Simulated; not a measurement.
A series of calculations on C₂H₈AlN

### Relaxation

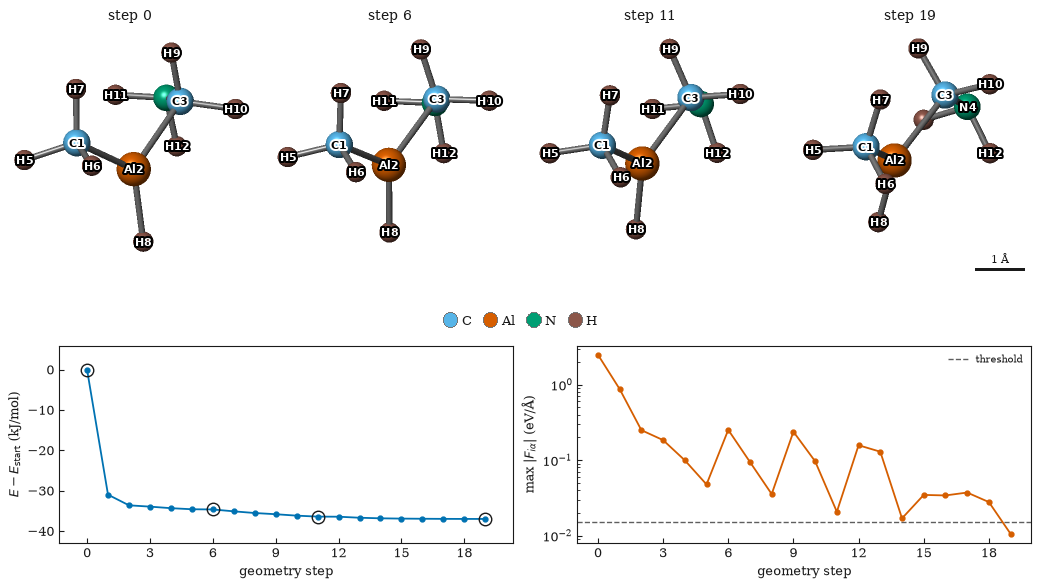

Frames of a relaxation of C2H8AlN, marked on the history of the run. A ball-and-stick model, seen from a free direction.

The run was meant to prepare an end point of a later path (torsion) calculation, from a guessed geometry; whether the relaxed structure still is that end point isn't judged here.

These are results of RKS r2SCAN/STO-3G, not measurements. Settings: no spin polarisation; force threshold 0.015 eV/Å; at most 40 steps.

> Describe the path.

Over 19 geometry steps the energy falls by 37.0 kJ/mol. Largest force component: 2.5 eV/Å at the start, 0.011 eV/Å at the end. H8 moves most after the best rigid fit: 1.13 Å. By element the largest moves are H 1.13 Å, N 0.47 Å, Al 0.46 Å, C 0.34 Å. Among the contacts that change: C3–N4 1.472 → 1.543 Å, C1–H6 1.160 → 1.097 Å, C1–H5 1.152 → 1.097 Å, C3–H10 1.157 → 1.106 Å. Bond angles that change, for instance: H11–N4–H12 103.4° → 99.4°, Al2–C3–N4 116.5° → 119.7°, N4–C3–H9 108.4° → 105.4°. Among other motions, torsion angles change about Al2–C3 by about 60°. From step 0 to 6: H8 moves most (0.41 Å), energy −34.6 kJ/mol. From step 6 to 11: H8 moves most (0.33 Å), energy −1.77 kJ/mol. From step 11 to 19: H8 moves most (0.44 Å), energy −0.58 kJ/mol.

```tsv
step	E − E(0), kJ/mol	largest force component, eV/Å
0	0.00	2.4948
1	-30.97	0.8750
2	-33.61	0.2499
3	-33.94	0.1845
4	-34.32	0.0997
5	-34.58	0.0477
6	-34.63	0.2522
7	-35.10	0.0946
8	-35.52	0.0356
9	-35.81	0.2384
10	-36.17	0.0967
11	-36.41	0.0207
12	-36.43	0.1577
13	-36.69	0.1295
14	-36.83	0.0170
15	-36.90	0.0347
16	-36.94	0.0341
17	-36.97	0.0373
18	-36.98	0.0279
19	-36.99	0.0106
```

Limits of the set-up: STO-3G is a minimal basis, so the numbers are rough.

### Relaxation

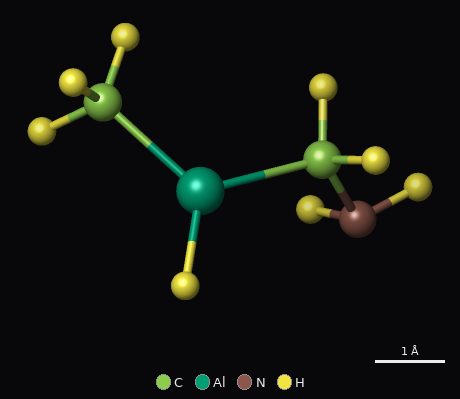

Starting structure of C2H8AlN. The picture is a ball-and-stick view, seen at a tilt.

The run was meant to prepare an end point of a later path (torsion) calculation, from a guessed geometry; whether the relaxed structure still is that end point isn't judged here.

The calculation used RKS r2SCAN/STO-3G.

The input:
```yaml
crystal:
  periodic: [false, false, false]
  atoms:
    - { symbol: C, position_ang: [-1.3379, 1.5728, -0.4613] }
    - { symbol: Al, position_ang: [-0.7368, -0.0349, 0.4276] }
    - { symbol: C, position_ang: [1.1997, -0.4426, 0.4419] }
    - { symbol: "N", position_ang: [1.6102, -1.7006, -0.2035] }
    - { symbol: H, position_ang: [-2.0794, 1.3332, -1.3097] }
    - { symbol: H, position_ang: [-1.917, 2.2716, 0.2618] }
    - { symbol: H, position_ang: [-0.4967, 2.1769, -0.8885] }
    - { symbol: H, position_ang: [-1.7299, -1.0139, 1.1135] }
    - { symbol: H, position_ang: [1.778, 0.3945, -0.0165] }
    - { symbol: H, position_ang: [1.5748, -0.482, 1.5355] }
    - { symbol: H, position_ang: [2.66312, -1.67593, -0.20716] }
    - { symbol: H, position_ang: [1.3521, -1.56322, -1.24943] }
basis:
  gaussian: { orbitals: STO-3G }
hamiltonian:
  xc: r2scan
relax:
  f_tol: 0.015
  max_steps: 40
output:
  orbitals: {}
```

Command:
```bash
dft run input.yaml --threads 1 --pin off --max-ram 2048MiB --backend cpu --events-out ev --progress --plain --runs-dir out
```

Predict the outcome.

H11 moves most after the best rigid fit: 1.45 Å. Largest moves by element: H 1.45 Å, N 0.97 Å, C 0.52 Å, Al 0.27 Å. Some distances before and after: Al2–N4 2.946 → 1.933 Å, C3–N4 1.472 → 1.580 Å, Al2–C3 1.979 → 1.898 Å, C1–H6 1.160 → 1.097 Å. New bonds form, among them: Al2–N4 (2.95 → 1.93 Å). Bond angles that change, for instance: Al2–C3–N4 116.5° → 66.8°, Al2–C3–H10 109.3° → 124.6°, Al2–C3–H9 110.5° → 124.7°. Among other motions, torsion angles change about C3–N4 by about 60°. Over 26 accepted moves (29 points after the start) the energy falls by 1.153 eV. The largest force component goes from 2.2 to 0.01 eV/Å. The line search rejected the trial steps at points 6, 18, 28 of the run, counted from 0. The run took 96 s on 1 thread of Intel(R) Xeon(R) Processor @ 2.70GHz, with other jobs on the host, peak memory 0.15 GiB.

History of the run:

```json
{"step": "0", "E − E(0), eV": "0.0000", "largest force component, eV/Å": "2.1638", "note": ""}
{"step": "1", "E − E(0), eV": "-0.3440", "largest force component, eV/Å": "0.6726", "note": ""}
{"step": "2", "E − E(0), eV": "-0.3673", "largest force component, eV/Å": "0.3030", "note": ""}
{"step": "3", "E − E(0), eV": "-0.3720", "largest force component, eV/Å": "0.0567", "note": ""}
{"step": "4", "E − E(0), eV": "-0.3733", "largest force component, eV/Å": "0.0616", "note": ""}
{"step": "5", "E − E(0), eV": "-0.3746", "largest force component, eV/Å": "0.1123", "note": ""}
{"step": "6", "E − E(0), eV": "-0.3745", "largest force component, eV/Å": "0.3957", "note": "rejected"}
{"step": "7", "E − E(0), eV": "-0.3776", "largest force component, eV/Å": "0.0949", "note": ""}
{"step": "8", "E − E(0), eV": "-0.3824", "largest force component, eV/Å": "0.1406", "note": ""}
{"step": "9", "E − E(0), eV": "-0.3850", "largest force component, eV/Å": "0.3728", "note": ""}
{"step": "10", "E − E(0), eV": "-0.3886", "largest force component, eV/Å": "0.3405", "note": ""}
{"step": "11", "E − E(0), eV": "-0.4112", "largest force component, eV/Å": "0.2416", "note": ""}
{"step": "12", "E − E(0), eV": "-0.4344", "largest force component, eV/Å": "0.6782", "note": ""}
{"step": "13", "E − E(0), eV": "-0.4919", "largest force component, eV/Å": "1.2211", "note": ""}
{"step": "14", "E − E(0), eV": "-0.6976", "largest force component, eV/Å": "1.5102", "note": ""}
{"step": "15", "E − E(0), eV": "-0.9321", "largest force component, eV/Å": "1.5411", "note": ""}
{"step": "16", "E − E(0), eV": "-1.0555", "largest force component, eV/Å": "1.1944", "note": ""}
{"step": "17", "E − E(0), eV": "-1.1170", "largest force component, eV/Å": "0.4035", "note": ""}
{"step": "18", "E − E(0), eV": "-0.7979", "largest force component, eV/Å": "1.5713", "note": "rejected"}
{"step": "19", "E − E(0), eV": "-1.1442", "largest force component, eV/Å": "0.1564", "note": ""}
{"step": "20", "E − E(0), eV": "-1.1485", "largest force component, eV/Å": "0.0760", "note": ""}
{"step": "21", "E − E(0), eV": "-1.1506", "largest force component, eV/Å": "0.0817", "note": ""}
{"step": "22", "E − E(0), eV": "-1.1521", "largest force component, eV/Å": "0.0418", "note": ""}
{"step": "23", "E − E(0), eV": "-1.1527", "largest force component, eV/Å": "0.0216", "note": ""}
{"step": "24", "E − E(0), eV": "-1.1528", "largest force component, eV/Å": "0.0219", "note": ""}
{"step": "25", "E − E(0), eV": "-1.1530", "largest force component, eV/Å": "0.0256", "note": ""}
{"step": "26", "E − E(0), eV": "-1.1531", "largest force component, eV/Å": "0.0230", "note": ""}
{"step": "27", "E − E(0), eV": "-1.1532", "largest force component, eV/Å": "0.0194", "note": ""}
{"step": "28", "E − E(0), eV": "-1.1532", "largest force component, eV/Å": "0.0277", "note": "rejected"}
{"step": "29", "E − E(0), eV": "-1.1532", "largest force component, eV/Å": "0.0104", "note": ""}
```

The structure at the end:

```xyz
12

C    -1.2023    1.2862   -0.5886
Al   -0.4884   -0.1313    0.4834
C     1.3790   -0.1385    0.8211
N     0.9705   -1.0103   -0.4312
H    -1.9599    0.9332   -1.2992
H    -1.6914    2.0569    0.0198
H    -0.4336    1.8005   -1.1779
H    -1.3407   -1.1307    1.2059
H     2.0780    0.6413    0.4888
H     1.8790   -0.7901    1.5508
H     1.2574   -2.0130   -0.3201
H     1.4327   -0.6683   -1.3085
```

After the run, drawn alike:

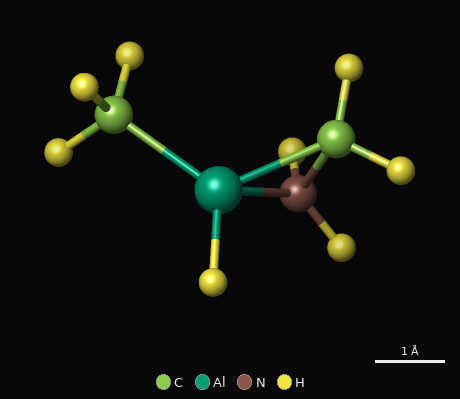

Limits of the set-up: STO-3G is a minimal basis, so the numbers are rough.

### Path

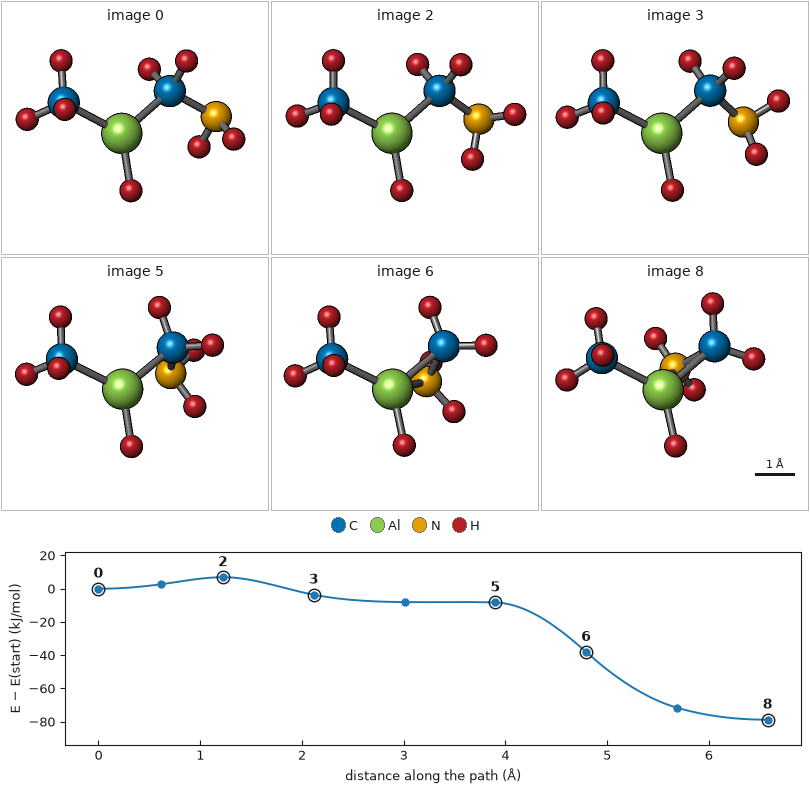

NEB run on C$_{2}$H$_{8}$AlN. Images are numbered from 0 (start) to 8 (end). A ball-and-stick model, seen at a tilt.

Computed with an electronic-structure code, RKS r2SCAN/STO-3G.

Input
```yaml
crystal:
  periodic: [false, false, false]
  atoms:
    - { symbol: C, position_ang: [-1.385882, 1.709733, -0.201728] }
    - { symbol: Al, position_ang: [-0.725741, -0.075729, -0.039696] }
    - { symbol: C, position_ang: [1.171365, -0.405605, 0.109127] }
    - { symbol: "N", position_ang: [1.687084, -1.854265, 0.231081] }
    - { symbol: H, position_ang: [-1.974664, 1.839955, -1.118319] }
    - { symbol: H, position_ang: [-2.056822, 1.966924, 0.627564] }
    - { symbol: H, position_ang: [-0.595254, 2.467655, -0.219144] }
    - { symbol: H, position_ang: [-1.669768, -1.246245, -0.024501] }
    - { symbol: H, position_ang: [1.707284, 0.025152, -0.756912] }
    - { symbol: H, position_ang: [1.587924, 0.129077, 0.982945] }
    - { symbol: H, position_ang: [1.221853, -2.354134, -0.588255] }
    - { symbol: H, position_ang: [1.109622, -2.257718, 1.031937] }
basis:
  gaussian: { orbitals: STO-3G }
hamiltonian:
  xc: r2scan
neb:
  order_check: false
  images: 7
  f_tol: 0.03
  max_iterations: 60
  initial_path: idpp
  final_atoms:
    - { symbol: C, position_ang: [-1.22857942, 1.36874296, -0.45512837] }
    - { symbol: Al, position_ang: [-0.66655291, -0.19219997, 0.50187101] }
    - { symbol: C, position_ang: [1.18425659, -0.39275916, 0.86991624] }
    - { symbol: "N", position_ang: [0.73318614, -1.11539633, -0.46031914] }
    - { symbol: H, position_ang: [-1.99589464, 1.14561542, -1.20671774] }
    - { symbol: H, position_ang: [-1.6642274, 2.12499855, 0.20936939] }
    - { symbol: H, position_ang: [-0.4039022, 1.86152044, -0.98410817] }
    - { symbol: H, position_ang: [-1.61962839, -1.17039629, 1.11991373] }
    - { symbol: H, position_ang: [1.95601524, 0.34779896, 0.61877392] }
    - { symbol: H, position_ang: [1.60785042, -1.14562208, 1.54875319] }
    - { symbol: H, position_ang: [0.92957282, -2.14536075, -0.43184123] }
    - { symbol: H, position_ang: [1.24490475, -0.74214176, -1.29638383] }
```

Launched with:
```bash
dft run input.yaml --threads 1 --pin off --max-ram 2048MiB --backend cpu --events-out ev --progress --plain --runs-dir out
```

Question: What happens along the path, and what is the barrier?

Answer: The energy climbs by 6.9 kJ/mol to image 2 and then falls by 85.7 kJ/mol, so the end point sits at −78.8 kJ/mol. Forming: Al–N (3.01 → 1.93 Å). The band is converged. At the top, the vibrational analysis gives one imaginary mode (271i cm⁻¹), as a transition state must have.

Limits of the set-up: STO-3G is a minimal basis, so the numbers are rough.
